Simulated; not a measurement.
# Calculations on N

**1. Relaxation**

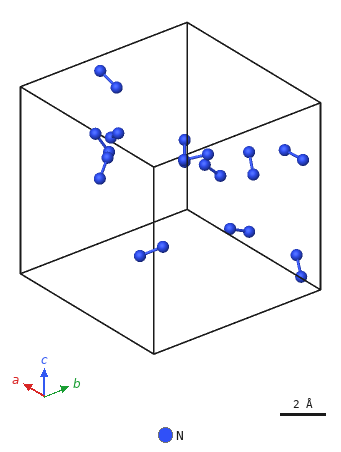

An amorphous cell of composition N, before the relaxation. Style: ball-and-stick. Shown: the cell of the calculation, from a free direction.

The cell holds 12 N2. The run prepares the start of a later molecular dynamics calculation, from a guessed geometry.

Computed with DFT PBE-D3(BJ), scalar-relativistic, plane waves, PAW.

Input file:
```yaml
crystal:
  lattice:
    - [9.672028, 0.0, 0.0]
    - [0.0, 9.672028, 0.0]
    - [0.0, 0.0, 9.672028]
  atoms:
    - { symbol: "N", position: [0.1073978, 0.9423149, 0.1593673] }
    - { symbol: "N", position: [0.0922082, 0.9578631, 0.0445775] }
    - { symbol: "N", position: [0.8646138, 0.3703092, 1.0157603] }
    - { symbol: "N", position: [0.814482, 0.4286633, 0.9278355] }
    - { symbol: "N", position: [0.0682021, 0.9493944, 0.6826368] }
    - { symbol: "N", position: [0.0945165, 0.8608585, 0.7541779] }
    - { symbol: "N", position: [0.6572799, 0.248089, 0.6821943] }
    - { symbol: "N", position: [0.6788441, 0.2189734, 0.5711248] }
    - { symbol: "N", position: [0.4388913, 0.0823668, 0.8638992] }
    - { symbol: "N", position: [0.5436536, 0.0846097, 0.9155615] }
    - { symbol: "N", position: [0.2811737, 0.5305452, 0.7091854] }
    - { symbol: "N", position: [0.1646798, 0.5304251, 0.7003341] }
    - { symbol: "N", position: [0.5809463, 0.9223831, 0.102902] }
    - { symbol: "N", position: [0.4693304, 0.9475122, 0.1265576] }
    - { symbol: "N", position: [0.4375621, 0.4046142, 0.2466022] }
    - { symbol: "N", position: [0.4770693, 0.29872, 0.2170257] }
    - { symbol: "N", position: [0.6447774, 0.8403933, 0.5020533] }
    - { symbol: "N", position: [0.6924068, 0.7346736, 0.4877718] }
    - { symbol: "N", position: [0.3474737, 0.8494184, 0.6386385] }
    - { symbol: "N", position: [0.3279235, 0.8592753, 0.5238787] }
    - { symbol: "N", position: [0.9141687, 0.5181804, 0.6097034] }
    - { symbol: "N", position: [0.8531406, 0.4250017, 0.6449522] }
    - { symbol: "N", position: [0.0979108, 0.2634836, 1.0126268] }
    - { symbol: "N", position: [0.0979163, 0.2628019, 0.8957991] }
basis:
  ecutwfc: 420.0
kpoints:
  mp_grid: { grid: [1, 1, 1] }
hamiltonian:
  xc: pbe
  dispersion: d3bj
scf:
  occupations: { method: fermi_dirac, width: 0.02 }
  lower_state_search: "off"
relax:
  f_tol: 0.3
  max_steps: 15
  adjacent_minimum: "off"
```

Run as
```bash
dft run input.yaml --threads 1 --pin off --max-ram 3072MiB --backend cpu --events-out ev --progress --plain --runs-dir out
```

Q: What does the optimiser find from here?

A: After 7 accepted moves (9 points after the start) the energy has fallen by 83.8 meV per atom. Largest force component: 4 eV/Å at the start, 0.2 eV/Å at the end. The line search rejected the trial step at point 6 of the run, counted from 0. 1 step only repeated the SCF at the same geometry. The forces were under the threshold at step 5 (counted from 0), but the run went on from there. The largest move is that of N12, 1.11 Å along [2 0 1]. The cell stays as it was. Some distances before and after: N11–N12 1.130 → 1.103 Å.

Step by step:

```csv
step,"E − E(0), meV/atom","largest force component, eV/Å",note
0,0.00,4.0103,
1,-58.08,2.3675,
2,-70.52,1.3477,
3,-77.24,0.7109,
4,-80.76,0.3552,
5,-82.70,0.2426,
6,-81.98,2.3388,rejected
7,-83.04,1.0954,
8,-83.82,0.2026,
9,-83.82,0.2020,"same geometry, SCF repeated"
```

The structure at the end:

```xyz
24
Lattice="9.6720 0.0000 0.0000 0.0000 9.6720 0.0000 0.0000 0.0000 9.6720" Properties=species:S:1:pos:R:3 pbc="T T T"
N     0.9093    8.9302    1.9240
N     1.2048    9.0676    0.8702
N     7.4589    3.5403    0.1565
N     6.9933    4.2998    9.1793
N     0.0428    9.2463    6.7609
N     0.2491    8.2888    7.2662
N     5.9390    2.4228    5.8097
N     6.2932    1.9479    4.8804
N     3.9444    1.0251    8.3378
N     4.9709    1.1437    8.7218
N     3.6632    5.1303    6.8251
N     2.6237    5.1114    7.1940
N     5.8127    8.4968    1.5576
N     4.7365    8.7053    1.6770
N     4.4153    3.8821    2.4116
N     4.3875    2.8396    2.0537
N     6.7849    8.0847    4.9905
N     6.7567    7.0573    4.5885
N     3.4973    8.4662    5.7866
N     3.1076    8.4208    4.7565
N     9.2131    5.1789    5.7435
N     8.7742    4.2847    6.2152
N     1.2619    2.7570    0.0227
N     0.9010    2.5434    8.6752
```

The end point in the same view:

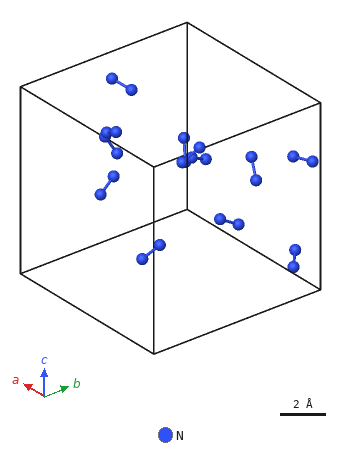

**2. Dynamics**

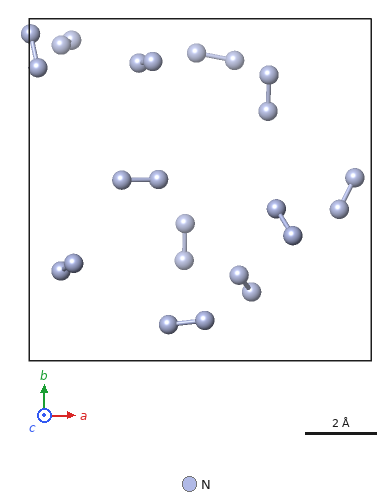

Starting frame of a dynamics run of a periodic cell with 12 N2 at 0.617 g/cm³. A ball-and-stick model of the simulation cell, seen along the c axis.

All numbers below come from an electronic-structure code, DFT PBE-D3(BJ), scalar-relativistic, plane waves, PAW.

Input file:
```yaml
crystal:
  lattice:
    - [9.672028, 0.0, 0.0]
    - [0.0, 9.672028, 0.0]
    - [0.0, 0.0, 9.672028]
  atoms:
    - { symbol: "N", position: [0.09401243, 0.92330234, 0.19892115] }
    - { symbol: "N", position: [0.12456154, 0.93751094, 0.08996959] }
    - { symbol: "N", position: [0.77118395, 0.3660393, 1.01618006] }
    - { symbol: "N", position: [0.72304101, 0.44456168, 0.94905821] }
    - { symbol: "N", position: [0.00442145, 0.9559842, 0.69901481] }
    - { symbol: "N", position: [0.02575122, 0.85698157, 0.75126163] }
    - { symbol: "N", position: [0.61404313, 0.25049202, 0.60067379] }
    - { symbol: "N", position: [0.65065744, 0.20139727, 0.5045911] }
    - { symbol: "N", position: [0.40781713, 0.10598785, 0.86205446] }
    - { symbol: "N", position: [0.51394588, 0.11824732, 0.90175846] }
    - { symbol: "N", position: [0.37874252, 0.5304222, 0.70565696] }
    - { symbol: "N", position: [0.27126961, 0.52847628, 0.74379947] }
    - { symbol: "N", position: [0.60098355, 0.8784894, 0.16104222] }
    - { symbol: "N", position: [0.48970846, 0.90004473, 0.17338694] }
    - { symbol: "N", position: [0.45649978, 0.4013731, 0.24933489] }
    - { symbol: "N", position: [0.45362624, 0.29358424, 0.21233607] }
    - { symbol: "N", position: [0.70149203, 0.83588475, 0.51596882] }
    - { symbol: "N", position: [0.69858298, 0.72965954, 0.47440541] }
    - { symbol: "N", position: [0.36158795, 0.87533077, 0.59827822] }
    - { symbol: "N", position: [0.32129298, 0.87063653, 0.4917759] }
    - { symbol: "N", position: [0.95255537, 0.53545381, 0.59382777] }
    - { symbol: "N", position: [0.90717095, 0.44300343, 0.64259171] }
    - { symbol: "N", position: [0.13046995, 0.28504463, 1.00234467] }
    - { symbol: "N", position: [0.09315114, 0.26296242, 0.8969336] }
basis:
  ecutwfc: 420.0
kpoints:
  mp_grid: { grid: [1, 1, 1] }
hamiltonian:
  xc: pbe
  dispersion: d3bj
scf:
  occupations: { method: fermi_dirac, width: 0.02 }
  lower_state_search: "off"
md:
  timestep: 1
  n_steps: 220
  ensemble: nvt_langevin
  temperature: 250.0
  initial_velocities: maxwell_boltzmann
  seed: 340810
  friction: 0.02
```

Run as
```bash
dft run input.yaml --threads 1 --pin off --max-ram 3072MiB --backend cpu --events-out ev --progress --plain --runs-dir out
```

What does the trajectory do?

Answer. Over the second half the temperature averages 255 K (spread ±30 K). The potential energy in the second half lies on average 11.5 meV per atom above the first frame. Root-mean-square distances from the starting positions over the second half, with the common drift of all atoms taken out: N 0.60 Å. The heavy atoms stay within a fraction of a molecule's size of their starting places; so short a run doesn't tell a liquid from a solid.

Along the run (each row but the first and the last is the mean over the interval that it begins):

```tsv
time (fs)	potential energy (meV/atom)	T (K)
0.0	0.0	240
22.0	3.3	228
44.0	6.8	223
66.0	8.8	214
88.0	11.5	225
110.0	11.4	244
132.0	11.4	263
154.0	12.0	271
176.0	11.7	276
198.0	11.2	222
220.0	9.9	192
```

The paths of the atoms:

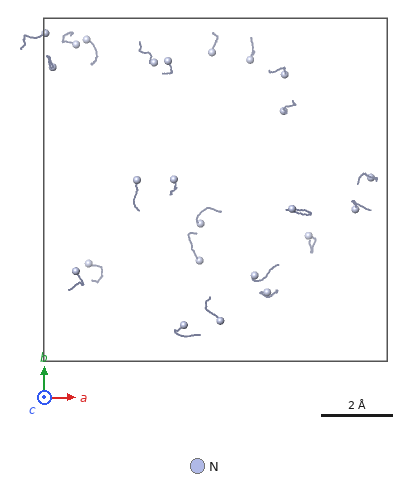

Cost: 22 min on 1 thread of Arm Neoverse V1, on a shared host, peak memory 0.73 GiB.

**3. Dynamics**

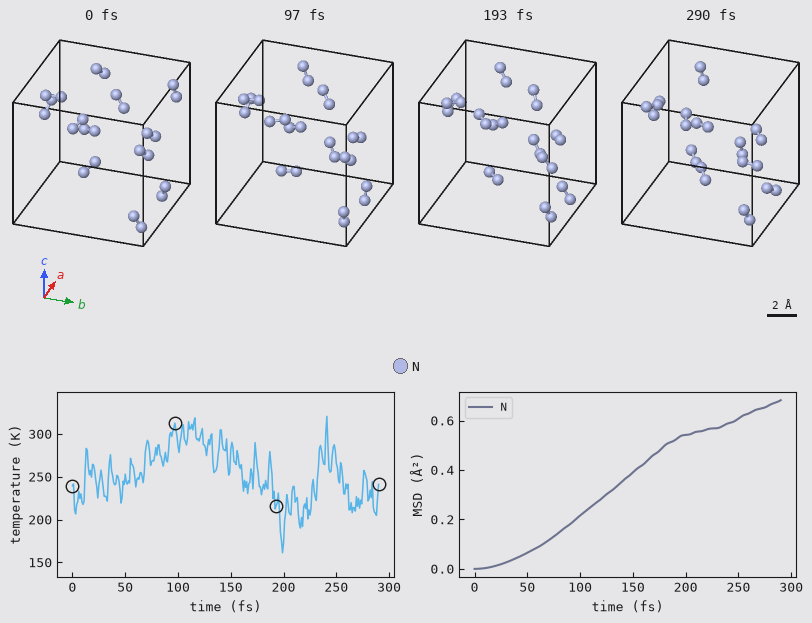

First-principles dynamics of a periodic cell with 12 N2 at 0.617 g/cm³, 290 fs long. It starts from the last geometry of an earlier run, with fresh velocities. Frames and the history of the run. The picture is a ball-and-stick view of the simulation cell, seen from a free direction. Atoms that leave the cell re-enter on the other side.

Computed with DFT PBE-D3(BJ), scalar-relativistic, plane waves, PAW. Settings: plane-wave cutoff 420 eV; k-point mesh 1 × 1 × 1; Fermi-Dirac smearing 0.02 eV; Langevin thermostat (NVT); set temperature 250 K; time step 1 fs; friction 0.02 per fs.

**What do the frames and curves show?**

The mean temperature in the second half is 239 K (standard deviation 28 K). The potential energy in the second half lies on average 0.4 meV per atom above the first frame. In the second half of the run the atoms are, in the root-mean-square, this far from where they began (common drift taken out): N 0.74 Å. The heavy atoms stay within a fraction of a molecule's size of their starting places; so short a run doesn't tell a liquid from a solid.

Cost: 28 min on 1 thread of Arm Neoverse V1, with other jobs on the host, peak memory 0.68 GiB.
